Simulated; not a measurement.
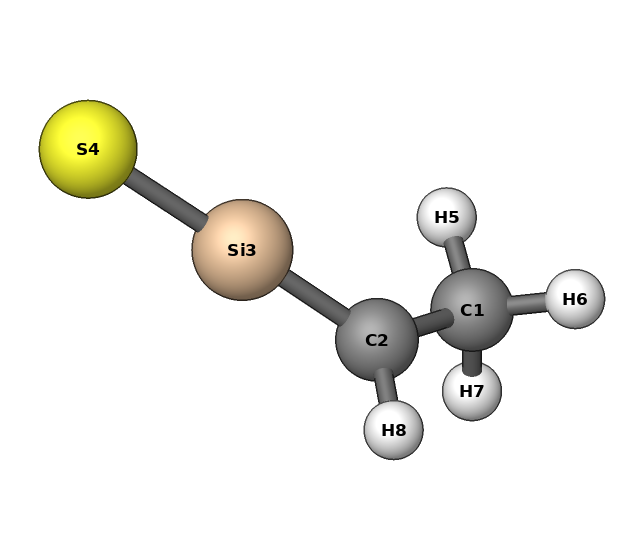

The questions are on Mulliken charges. Computed geometry: PBE0-D4/def2-TZVP optimisation. No frequency run is at hand to confirm it as a minimum. Method: RKS PBE0-D4/def2-TZVP.

Which atom carries the highest charge (most positive or least negative)?

Answer. Si3 (0.31 e).

And the lowest?

Answer. C1 (−0.32 e).

Give the Mulliken charges atom by atom.

| atom | value (e) |
| --- | --- |
| C1 | −0.32 |
| C2 | −0.31 |
| Si3 | 0.31 |
| S4 | −0.23 |
| H5 | 0.12 |
| H6 | 0.13 |
| H7 | 0.13 |
| H8 | 0.15 |

Mulliken values depend strongly on the basis set and can even reverse the polarity of a bond.

Run time: the PBE0-D4/def2-TZVP run behind this (8 atoms in its input) took 32 s (wall time) on 2 threads of Arm Neoverse V2. The host was shared, and the program was a development build.
